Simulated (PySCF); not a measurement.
C6H8O (SMILES C1=CCOC=CC1)

```yaml
atoms:
  - { symbol: C, position_ang: [-0.1562, -1.3602, 0.4226] }
  - { symbol: C, position_ang: [1.0820, -0.9032, 0.5020] }
  - { symbol: C, position_ang: [1.7053, 0.4146, 0.1804] }
  - { symbol: O, position_ang: [0.9949, 1.5269, -0.3212] }
  - { symbol: C, position_ang: [-0.3257, 1.5840, -0.5861] }
  - { symbol: C, position_ang: [-1.3373, 0.7322, -0.4922] }
  - { symbol: C, position_ang: [-1.4032, -0.6877, -0.0340] }
  - { symbol: H, position_ang: [-0.3232, -2.3859, 0.7322] }
  - { symbol: H, position_ang: [1.8447, -1.5813, 0.8697] }
  - { symbol: H, position_ang: [2.1985, 0.7714, 1.0989] }
  - { symbol: H, position_ang: [2.5058, 0.2230, -0.5523] }
  - { symbol: H, position_ang: [-0.5272, 2.5843, -0.9553] }
  - { symbol: H, position_ang: [-2.2986, 1.1211, -0.8002] }
  - { symbol: H, position_ang: [-1.8267, -1.2903, -0.8491] }
  - { symbol: H, position_ang: [-2.1332, -0.7490, 0.7847] }
```

Geometry: GFN2-xTB.

These are results of PySCF 2.14.0, PBE0/pcSseg-1, SCF density, gas phase, non-relativistic, not measurements.

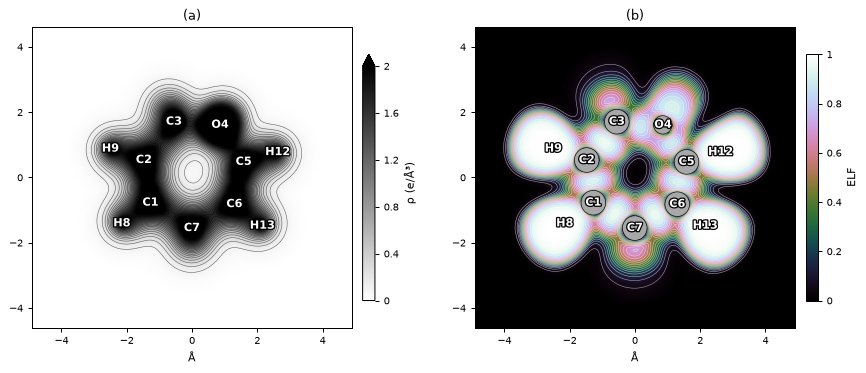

Figure 1. (a) total electron density; (b) electron localisation function on the plane of atoms C3, C2 and H9. Grey discs cover the atomic cores in the ELF map.

**Interpret the plot.**

The section cuts through C, O and H sites. C–C (1.32 Å): the density is about 2.3 e/Å³ at the midpoint; the ELF peaks at about 0.90 between the atoms: a multiple bond. C–O (1.35 Å): ρ at the midpoint is about 2.3 e/Å³, with its minimum of 2 e/Å³ about 0.5 Å from C; the ELF peaks at about 0.90 between the atoms (a shared but strongly polarised pair). C–H (1.08 Å): ρ at the midpoint is about 2 e/Å³; the ELF climbs to about 1 towards the hydrogen, as it does in any bond to H; a covalent bond by its length. C–O (1.41 Å): ρ at the midpoint is about 2 e/Å³, with its minimum of 1.7 e/Å³ about 0.5 Å from C; the ELF peaks at about 0.90 between the atoms, as expected for a polar covalent bond. C–C (1.49 Å): ρ at the midpoint is about 1.7 e/Å³; the ELF peaks at about 0.95 between the atoms (localised, covalent bonding). The ELF also peaks beside O4, away from the bonds: lone-pair regions.

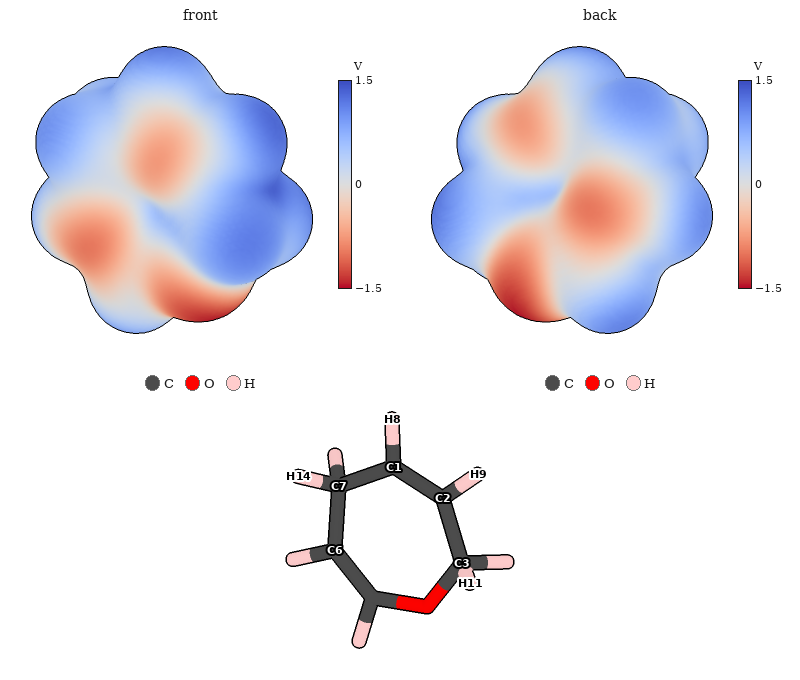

Figure 2. The molecular electrostatic potential painted on the density surface at 0.004 e/bohr³, seen from the front and from behind; the colour scale runs from red (negative) to blue (positive). The bare structure is drawn below in the same view.

**Which sites attract a positive test charge, and which a negative one?**

A positive charge is drawn to the negative regions and a negative charge to the positive ones. The most negative region (about −1.4 V) lies over O4, the most positive (about +1.3 V) over C3 and H9. O4 is a likely acceptor of a hydrogen bond.

**How polar is the molecule by this calculation?**

Its dipole moment is 1.18 D.

Run time: the PBE0/pcSseg-1 NMR shielding run behind this (15 atoms in its input) took 17 s on one thread of Arm Neoverse V2, with a peak memory of 0.76 GiB. The host was shared with other jobs, which can slow a run.
